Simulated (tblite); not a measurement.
# Saddle-point search, with input and output: C₄H₇FO

C₄H₇FO, computed with GFN2-xTB saddle search (eigenvector following) and harmonic vibrations, gas phase (tblite 0.8.0).

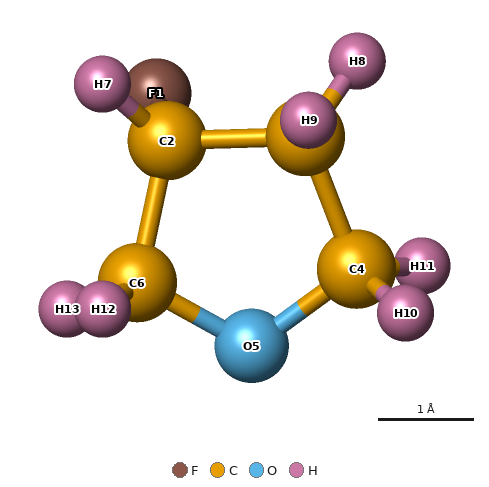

Figure 1. The input geometry (ball-and-stick view, seen at a tilt; atoms are numbered from 1 in the order of the input). Bond lengths as drawn: C–C 1.53 to 1.54 Å, C–F 1.38 Å, C–H 1.09 to 1.10 Å and C–O 1.41 to 1.42 Å.

## Input file
```
{"job": {"xc": "GFN2-xTB", "basis": "xTB", "kind": "saddle"}, "charge": 0, "multiplicity": 1}
F      1.084135     0.949437     1.488759
C      0.819860     0.680185     0.162530
C     -0.670672     0.835462    -0.129851
C     -1.226307    -0.587984     0.047772
O     -0.123560    -1.474049     0.168519
C      1.069390    -0.795497    -0.142364
H      1.460637     1.354892    -0.412380
H     -1.129422     1.543987     0.555847
H     -0.805942     1.188651    -1.151037
H     -1.844709    -0.887045    -0.807100
H     -1.823073    -0.684003     0.959733
H      1.318885    -0.908753    -1.208090
H      1.870778    -1.215282     0.467661
```

The first line tells a small driver script what to run in tblite; the rest is the geometry in Å.

Machine: 1 CPU thread, shared host.

Launched with:
```bash
OMP_NUM_THREADS=1 python <driver script> task.json out
```

## The program's output
```
step      E/eV     max force
  0    -569.56239   0.0165
  1    -569.56190   0.0823
  2    -569.56215   0.0162
  3    -569.56211   0.0214
  4    -569.56212   0.0017
lowest wavenumbers (cm-1): -112.7 119.8 366.1 387.2 690.6 755.1
```

## Trajectory as extended XYZ (Å, eV, eV/Å), 5 frames, from step=0 to step=4
```
13
Properties=species:S:1:pos:R:3:forces:R:3 step=0 energy=-569.56239
F     1.0841    0.9494    1.4888    0.0000   0.0040  -0.0020
C     0.8199    0.6802    0.1625   -0.0010   0.0010  -0.0020
C    -0.6707    0.8355   -0.1299   -0.0010   0.0010   0.0020
C    -1.2263   -0.5880    0.0478    0.0000   0.0010  -0.0020
O    -0.1236   -1.4740    0.1685    0.0000   0.0010   0.0010
C     1.0694   -0.7955   -0.1424    0.0000   0.0000   0.0010
H     1.4606    1.3549   -0.4124   -0.0030   0.0040  -0.0010
H    -1.1294    1.5440    0.5558    0.0070   0.0010   0.0070
H    -0.8059    1.1887   -1.1510   -0.0160  -0.0010   0.0040
H    -1.8447   -0.8870   -0.8071    0.0100   0.0030  -0.0090
H    -1.8231   -0.6840    0.9597    0.0020   0.0010  -0.0010
H     1.3189   -0.9088   -1.2081    0.0060  -0.0110   0.0020
H     1.8708   -1.2153    0.4677   -0.0030  -0.0050   0.0010
13
Properties=species:S:1:pos:R:3:forces:R:3 step=1 energy=-569.56190
F     1.0646    0.9379    1.4962   -0.0010  -0.0020  -0.0050
C     0.8154    0.6777    0.1648   -0.0020  -0.0020  -0.0030
C    -0.6718    0.8335   -0.1405   -0.0040  -0.0010  -0.0010
C    -1.2293   -0.5849    0.0522   -0.0060  -0.0410   0.0130
O    -0.1286   -1.4845    0.1015   -0.0190   0.0750  -0.0280
C     1.0747   -0.7941   -0.1497   -0.0060  -0.0270   0.0010
H     1.4599    1.3596   -0.3977   -0.0020  -0.0020   0.0020
H    -1.1338    1.5522    0.5326    0.0010  -0.0030  -0.0020
H    -0.8000    1.1721   -1.1678    0.0000  -0.0020   0.0040
H    -1.8962   -0.8733   -0.7704    0.0380   0.0050   0.0410
H    -1.7775   -0.6795    0.9971    0.0280  -0.0010  -0.0440
H     1.3684   -0.8983   -1.2057   -0.0130  -0.0020   0.0330
H     1.8542   -1.2184    0.4872   -0.0140   0.0040  -0.0110
13
Properties=species:S:1:pos:R:3:forces:R:3 step=2 energy=-569.56215
F     1.0769    0.9467    1.4891    0.0010   0.0020   0.0010
C     0.8174    0.6790    0.1614    0.0010   0.0000   0.0000
C    -0.6721    0.8349   -0.1339    0.0010   0.0000   0.0010
C    -1.2280   -0.5864    0.0486    0.0030   0.0090  -0.0020
O    -0.1273   -1.4793    0.1290    0.0070  -0.0140   0.0040
C     1.0723   -0.7955   -0.1451    0.0020   0.0040   0.0010
H     1.4587    1.3563   -0.4098    0.0000   0.0010  -0.0020
H    -1.1301    1.5464    0.5492    0.0010   0.0010   0.0030
H    -0.8076    1.1837   -1.1565   -0.0040   0.0010  -0.0010
H    -1.8710   -0.8781   -0.7895   -0.0060  -0.0020  -0.0130
H    -1.7986   -0.6840    0.9771   -0.0070   0.0000   0.0100
H     1.3506   -0.9070   -1.2035    0.0020  -0.0030  -0.0030
H     1.8587   -1.2168    0.4839    0.0000  -0.0010   0.0010
13
Properties=species:S:1:pos:R:3:forces:R:3 step=3 energy=-569.56211
F     1.0728    0.9448    1.4904    0.0000  -0.0010  -0.0010
C     0.8162    0.6783    0.1617   -0.0010  -0.0010  -0.0010
C    -0.6726    0.8344   -0.1365   -0.0010  -0.0010   0.0000
C    -1.2290   -0.5856    0.0494   -0.0010  -0.0110   0.0030
O    -0.1289   -1.4826    0.1085   -0.0030   0.0200  -0.0070
C     1.0739   -0.7952   -0.1468   -0.0020  -0.0080   0.0000
H     1.4581    1.3571   -0.4073    0.0000   0.0000   0.0000
H    -1.1313    1.5481    0.5440    0.0000   0.0000   0.0000
H    -0.8065    1.1801   -1.1604    0.0000   0.0000   0.0000
H    -1.8862   -0.8738   -0.7796    0.0090   0.0010   0.0100
H    -1.7860   -0.6834    0.9873    0.0060   0.0000  -0.0100
H     1.3661   -0.9046   -1.2019   -0.0040  -0.0010   0.0090
H     1.8532   -1.2175    0.4911   -0.0040   0.0010  -0.0030
13
Properties=species:S:1:pos:R:3:forces:R:3 step=4 energy=-569.56212
F     1.0739    0.9456    1.4896    0.0000   0.0000   0.0000
C     0.8164    0.6784    0.1612    0.0000   0.0000   0.0000
C    -0.6727    0.8345   -0.1359    0.0000   0.0000   0.0000
C    -1.2289   -0.5858    0.0491    0.0000   0.0000   0.0010
O    -0.1289   -1.4820    0.1102    0.0010   0.0010  -0.0010
C     1.0737   -0.7954   -0.1464    0.0000  -0.0010   0.0000
H     1.4580    1.3568   -0.4086    0.0000   0.0000   0.0000
H    -1.1309    1.5475    0.5457    0.0000   0.0000   0.0000
H    -0.8075    1.1813   -1.1593    0.0000   0.0000   0.0000
H    -1.8840   -0.8741   -0.7810    0.0000   0.0000   0.0000
H    -1.7873   -0.6840    0.9856    0.0000   0.0000   0.0000
H     1.3651   -0.9056   -1.2013    0.0000   0.0000   0.0010
H     1.8531   -1.2174    0.4912   -0.0010   0.0000   0.0000
```

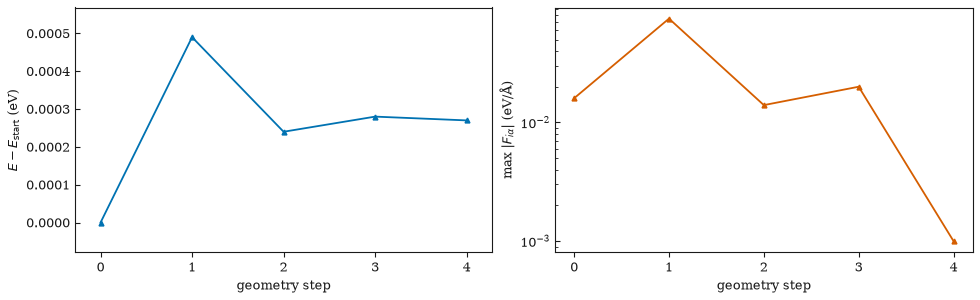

Figure 2. Progress of the saddle-point search, step by step (steps are counted from 0).

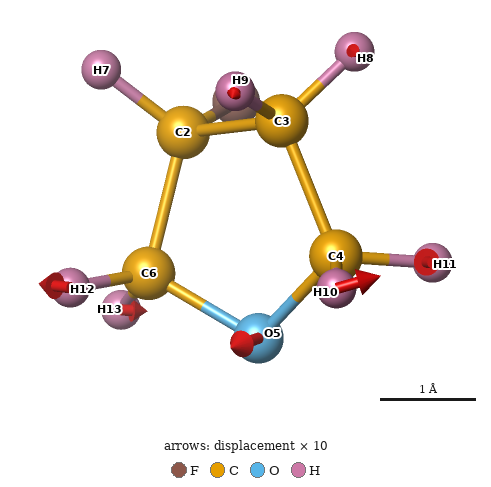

Figure 3. The starting structure with the displacements as red arrows, magnified 10 times (ball-and-stick view, seen at a tilt). The two geometries are laid on each other by the best rigid fit. O5 moves most after the best rigid fit: 0.059 Å. By element the largest moves are O 0.059 Å, H 0.049 Å, F 0.011 Å, C 0.006 Å. Over 4 geometry steps the energy rises by next to nothing (0.0 eV). The largest force component goes from 0.016 to 0.001 eV/Å. (Atoms are counted from 1 in the order of the input.)

## Results in brief

```json
{"quantity": "outcome", "value": "converged"}
{"quantity": "total energy", "value": "−569.5621 eV"}
{"quantity": "point group", "value": "C1"}
{"quantity": "wall time", "value": "0.85 s"}
{"quantity": "peak memory", "value": "0.19 GiB"}
```

Hardware: one thread of AMD EPYC 7R13. The machine was shared with other jobs.
